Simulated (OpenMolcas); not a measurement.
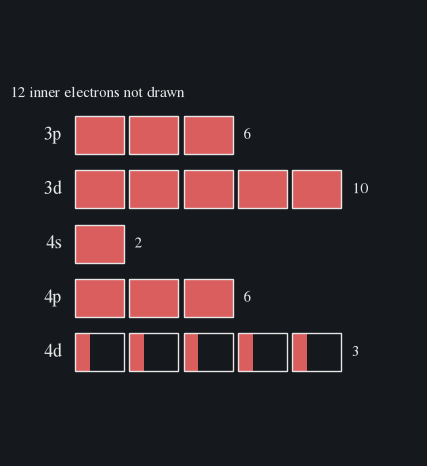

**Figure 1.** The outer shells of the leading configuration of the lowest level: a box for each of the 2l + 1 orbitals, shaded by the share of the shell that is filled, with the electron count at the right.

## Run report: Mo³⁺ complex, multiconfigurational calculation (part 1 of 2)

Mo³⁺ with 6 ligands (F; octahedron, 2.027 Å), embedded in KZnF3 by model potentials and point charges, whose field is part of the energies. Computed at this level: state-averaged CASSCF, active space 3 electrons in the shell 4d, basis ANO-RCC-VTZP on the metal and ANO-RCC-VDZP on the ligands, DKH2 scalar Hamiltonian, spin-orbit coupling by RASSI with atomic mean-field integrals (OpenMolcas).

## Input
```
&GATEWAY
Basis set
Mo.ANO-RCC-VTZP.
Mo1 0.0 0.0 0.0 Angstrom
End of basis
Basis set
F.ANO-RCC-VDZP.
L1 2.027000 0.000000 0.000000 Angstrom
L2 0.000000 2.027000 0.000000 Angstrom
L3 0.000000 0.000000 2.027000 Angstrom
End of basis
Basis set
Zn.EMB-AIMP.Lopez-Moraza.11s8p.1s1p.ECP.KZnF3.
PseudoCharge
* 3 symmetry-unique lattice sites within 7.6 angstrom
End of basis
Basis set
K.EMB-AIMP.Lopez-Moraza.0s.0s.ECP.KZnF3.
PseudoCharge
* 16 symmetry-unique lattice sites within 7.6 angstrom
End of basis
Basis set
Zn.EMB-AIMP.Lopez-Moraza.0s.0s.ECP.KZnF3.
PseudoCharge
* 10 symmetry-unique lattice sites within 7.6 angstrom
End of basis
Basis set
F.EMB-AIMP.Lopez-Moraza.0s.0s.ECP.KZnF3.
PseudoCharge
* 39 symmetry-unique lattice sites within 7.6 angstrom
End of basis
Symmetry
XYZ
AngMom=0.0 0.0 0.0
AMFI
RICD
XField
1521 Angstrom 0
* Evjen-weighted lattice charges
&SEWARD
&RASSCF
FileOrb=start.orb
Symmetry=1
Spin=4
nActEl=3 0 0
Inactive=24 24
Ras2=5 0
CIRoot=10 10 1
SDav=10
CIMx=300
Iter=150 100
PrWF=0.3
OrbListing=Nothing
MaxOrb=0
LevShft=1.0
>>> COPY $Project.JobIph JOB001
&RASSCF
FileOrb=start.orb
Symmetry=1
Spin=2
nActEl=3 0 0
Inactive=24 24
Ras2=5 0
CIRoot=40 40 1
SDav=40
CIMx=300
Iter=150 100
PrWF=0.3
OrbListing=Nothing
MaxOrb=0
LevShft=1.0
>>> COPY $Project.JobIph JOB002
&RASSI
NrOfJobIphs=2 10 40
1 2 3 4 5 6 7 8 9 10
1 2 3 4 5 6 7 8 9 10 11 12 13 14 15 16 17 18 19 20 21 22 23 24 25 26 27
28 29 30 31 32 33 34 35 36 37 38 39 40
IphNames
JOB001
JOB002
EJob
SpinOrbit
DIPRint=1.0
SOCoupling=1000.0
Subsets=2
Property=9
'ANGMOM' 1 'ANGMOM' 2 'ANGMOM' 3 'MLTPL  1' 1 'MLTPL  1' 2 'MLTPL  1' 3
'AMFI' 1 'AMFI' 2 'AMFI' 3
SOProperty=3
'ANGMOM' 1 'ANGMOM' 2 'ANGMOM' 3
```

The file start.orb holds starting orbitals from an earlier step. A driver script formed the levels outside the program, from RASSI's spin-orbit matrix and the active-space energies, averaged over the components of each term or state.

Launched with:
```bash
OMP_NUM_THREADS=1 MOLCAS_MEM=2457 MOLCAS_PROJECT=a pymolcas a.inp > a.log  # once for each step of the input, in one work folder
```

## Log (extracts)
```
--- SEWARD ---
Basis set label: MO.ANO-RCC...7S6P4D2F1G.

      Electronic valence basis set:
      ------------------
      Associated Effective Charge  42.000000 au
      Associated Actual Charge     42.000000 au
      Nuclear Model: Point charge

      Shell  nPrim  nBasis  Cartesian Spherical Contaminant
         s      21       7        X
         p      18       6        X
         d      13       4                 X
         f       6       2                 X
         g       4       1                 X
                  Relativistic Douglas-Kroll-Hess integrals:
                    - DKH order of Hamiltonian: 2
                    - DKH order of Properties : 0
                  Atomic mean-field integrals
--- RASSCF ---
Wave function specifications:
      -----------------------------

      Number of closed shell electrons          96
      Number of electrons in active shells       3
      Max number of holes in RAS1 space          0
      Max nr of electrons in RAS3 space          0
      Number of inactive orbitals               48
      Number of active orbitals                  5
      Number of secondary orbitals             123
      Spin quantum number                      1.5
      State symmetry                             1
Orbital specifications:
      -----------------------

      Symmetry species                           1   2
                                                ag  au
      Frozen orbitals                            0   0
      Inactive orbitals                         24  24
      Active orbitals                            5   0
      RAS1 orbitals                              0   0
      RAS2 orbitals                              5   0
      RAS3 orbitals                              0   0
      Secondary orbitals                        61  62
      Deleted orbitals                           0   0
      Number of basis functions                 90  86
      Number of CSFs                            10
      Number of root(s) required                10
      Iter CI   SX   CI       RASSCF       Energy    max ROT     max BLB   max BLB  Level Ln srch  Step   QN
          iter iter root      energy       change     param      element    value   shift minimum  type update
 Nr of preliminary CI iterations:   1
      Total energies have been shifted. Add                -4000.00 au
        1   1   11    0  -643.77911214    0.00E+00  -1.01E-01*  24  75 2  4.46E-01*  0.78   0.00    SX    NO
        2   1   12    0  -644.72043402   -9.41E-01* -6.84E-02   24  27 1  1.22E-01*  0.52   0.00    SX    NO
        3   1   12    0  -644.82893056   -1.08E-01* -2.06E-02   24  27 1  3.92E-02*  0.59   0.00    SX    NO
        4   1   11    0  -644.84070229   -1.18E-02* -1.08E-02   24  27 1  2.06E-02*  0.60   0.00    SX    NO
        5   1   10    0  -644.84288517   -2.18E-03* -8.22E-03   24  27 1  9.02E-03*  0.60   1.79    LS   YES
        6   1   10    0  -644.84341945   -5.34E-04*  3.01E-03   13  54 1  3.08E-03*  0.61   1.04    QN   YES
        7   1    9    0  -644.84353168   -1.12E-04* -7.72E-04    9  51 1  1.59E-03*  0.61   1.02    QN   YES
        8   1    9    0  -644.84354239   -1.07E-05*  3.35E-04    9  44 2 -3.52E-04*  0.61   1.34    QN   YES
        9   1    7    0  -644.84354344   -1.05E-06*  3.77E-05   24  44 2 -8.31E-05   0.61   1.09    QN   YES
       10   1    6    0  -644.84354349   -5.31E-08* -1.41E-05    9  51 1 -3.06E-05   0.61   1.55    QN   YES
       11   1    5    0  -644.84354351   -1.25E-08* -4.87E-06   12  53 1 -6.57E-06   0.61   1.08    QN   YES
       12   1    5    0  -644.84354351   -9.82E-10  -3.24E-06   24  69 2 -3.16E-06   0.61   1.12    QN   YES
      Convergence after 12 iterations
       13   1    5    0  -644.84354351   -1.77E-10  -3.24E-06   24  33 1  1.04E-06   0.61   1.12    QN   YES
      Natural orbitals and occupation numbers for root  1
      sym 1:   1.000000   1.000000   0.000000   1.000000   0.000000
      Natural orbitals and occupation numbers for root  2
      sym 1:   0.000436   0.999564   0.000436   1.000000   0.999564
      Natural orbitals and occupation numbers for root  3
      sym 1:   0.999484   1.000000   0.999484   0.000516   0.000516
::    RASSCF root number  1 Total energy:  -4645.00148287
::    RASSCF root number  2 Total energy:  -4644.88257237
::    RASSCF root number  3 Total energy:  -4644.88257237
::    RASSCF root number  4 Total energy:  -4644.88257237
::    RASSCF root number  5 Total energy:  -4644.84620975
::    RASSCF root number  6 Total energy:  -4644.84620975
::    RASSCF root number  7 Total energy:  -4644.84620975
::    RASSCF root number  8 Total energy:  -4644.74920196
::    RASSCF root number  9 Total energy:  -4644.74920196
::    RASSCF root number 10 Total energy:  -4644.74920196
--- RASSCF ---
Wave function specifications:
      -----------------------------

      Number of closed shell electrons          96
      Number of electrons in active shells       3
      Max number of holes in RAS1 space          0
      Max nr of electrons in RAS3 space          0
      Number of inactive orbitals               48
      Number of active orbitals                  5
      Number of secondary orbitals             123
      Spin quantum number                      0.5
      State symmetry                             1
Orbital specifications:
      -----------------------

      Symmetry species                           1   2
                                                ag  au
      Frozen orbitals                            0   0
      Inactive orbitals                         24  24
      Active orbitals                            5   0
      RAS1 orbitals                              0   0
      RAS2 orbitals                              5   0
      RAS3 orbitals                              0   0
      Secondary orbitals                        61  62
      Deleted orbitals                           0   0
      Number of basis functions                 90  86
      Number of CSFs                            40
      Number of root(s) required                40
      Iter CI   SX   CI       RASSCF       Energy    max ROT     max BLB   max BLB  Level Ln srch  Step   QN
          iter iter root      energy       change     param      element    value   shift minimum  type update
 Nr of preliminary CI iterations:   1
      Total energies have been shifted. Add                -4000.00 au
        1   1   10    0  -644.76645303    0.00E+00  -7.97E-03   25  31 1 -6.84E-03*  0.58   0.00    SX    NO
        2   1   10    0  -644.76703413   -5.81E-04*  2.77E-03   17  29 1 -3.76E-03*  0.57   0.00    SX    NO
        3   1    9    0  -644.76715252   -1.18E-04*  1.32E-03   17  29 1 -1.78E-03*  0.57   0.00    SX    NO
        4   1    9    0  -644.76718042   -2.79E-05*  5.68E-04   17  29 1 -9.12E-04*  0.57   0.00    SX    NO
        5   1    8    0  -644.76718733   -6.91E-06*  6.09E-04   21  25 1 -4.60E-04*  0.57   2.08    LS   YES
        6   1    7    0  -644.76718967   -2.34E-06*  6.02E-05   10  44 2  1.37E-04*  0.57   0.94    QN   YES
        7   1    6    0  -644.76718973   -6.33E-08* -4.21E-05   21  25 1 -3.70E-05   0.57   1.34    QN   YES
        8   1    5    0  -644.76718975   -1.53E-08* -1.32E-05   21  25 1 -1.21E-05   0.57   1.12    QN   YES
        9   1    4    0  -644.76718975   -1.01E-09  -3.66E-06   10  44 2 -4.49E-06   0.57   1.29    QN   YES
      Convergence after  9 iterations
       10   1    4    0  -644.76718975   -1.77E-10  -3.66E-06   17  29 1  1.53E-06   0.57   1.29    QN   YES
      Natural orbitals and occupation numbers for root  1
      sym 1:   1.004575   0.985697   0.002887   0.989004   0.017837
      Natural orbitals and occupation numbers for root  2
      sym 1:   0.981609   1.000487   0.017837   0.997180   0.002887
      Natural orbitals and occupation numbers for root  3
      sym 1:   0.991421   0.999163   0.005136   0.997761   0.006519
::    RASSCF root number  1 Total energy:  -4644.93494905
::    RASSCF root number  2 Total energy:  -4644.93494905
::    RASSCF root number  3 Total energy:  -4644.93298587
::    RASSCF root number  4 Total energy:  -4644.93298587
::    RASSCF root number  5 Total energy:  -4644.93298587
::    RASSCF root number  6 Total energy:  -4644.89842684
::    RASSCF root number  7 Total energy:  -4644.89842684
::    RASSCF root number  8 Total energy:  -4644.89842684
::    RASSCF root number  9 Total energy:  -4644.82924526
::    RASSCF root number 10 Total energy:  -4644.81781917
::    RASSCF root number 11 Total energy:  -4644.81781917
::    RASSCF root number 12 Total energy:  -4644.81781917
::    RASSCF root number 13 Total energy:  -4644.81639739
::    RASSCF root number 14 Total energy:  -4644.81639739
::    RASSCF root number 15 Total energy:  -4644.81639739
::    RASSCF root number 16 Total energy:  -4644.80925904
::    RASSCF root number 17 Total energy:  -4644.80925904
::    RASSCF root number 18 Total energy:  -4644.79158457
::    RASSCF root number 19 Total energy:  -4644.79158457
::    RASSCF root number 20 Total energy:  -4644.79158457
::    RASSCF root number 21 Total energy:  -4644.76982854
::    RASSCF root number 22 Total energy:  -4644.76982854
::    RASSCF root number 23 Total energy:  -4644.76982854
::    RASSCF root number 24 Total energy:  -4644.76274541
::    RASSCF root number 25 Total energy:  -4644.71687127
::    RASSCF root number 26 Total energy:  -4644.71687127
::    RASSCF root number 27 Total energy:  -4644.69999163
::    RASSCF root number 28 Total energy:  -4644.69999163
::    RASSCF root number 29 Total energy:  -4644.69999163
::    RASSCF root number 30 Total energy:  -4644.69241889
```

(Continued in part 2.) Outcome of the run: converged.

The OpenMolcas run behind this (15 atoms in its input) took 30 s (wall time) on one thread of Arm Neoverse V2. The host was shared with other jobs, which can slow a run.
